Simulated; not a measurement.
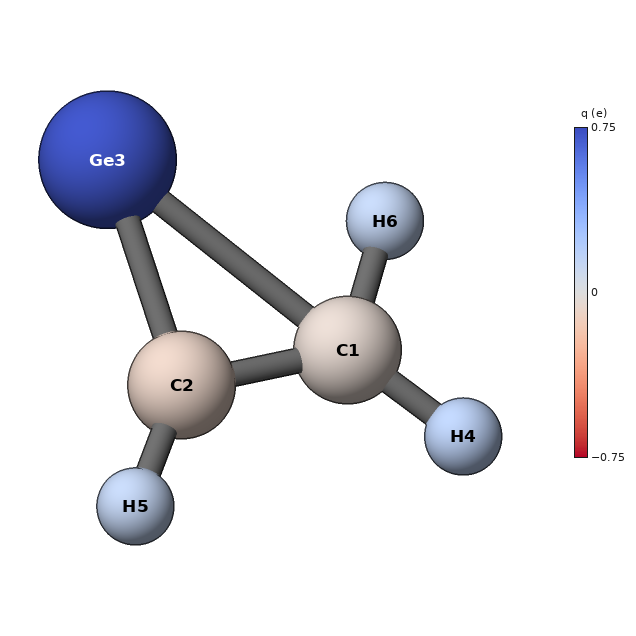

Atoms are coloured by their Mulliken charges. Charge +1, singlet. Computed geometry: PBE-D4/def2-SVP optimisation. No frequency run is at hand to confirm it as a minimum. Level of theory: RKS PBE-D4/def2-SVP.

Give the Mulliken charges atom by atom.

| atom | value (e) |
| --- | --- |
| C1 | −0.05 |
| C2 | −0.09 |
| Ge3 | 0.71 |
| H4 | 0.16 |
| H5 | 0.13 |
| H6 | 0.13 |

Mulliken values depend strongly on the basis set and can even reverse the polarity of a bond.

The run behind this (6 atoms in its input) took 7 s of wall time on 2 threads of Arm Neoverse V2. The host was shared with other jobs. The program was a development build.
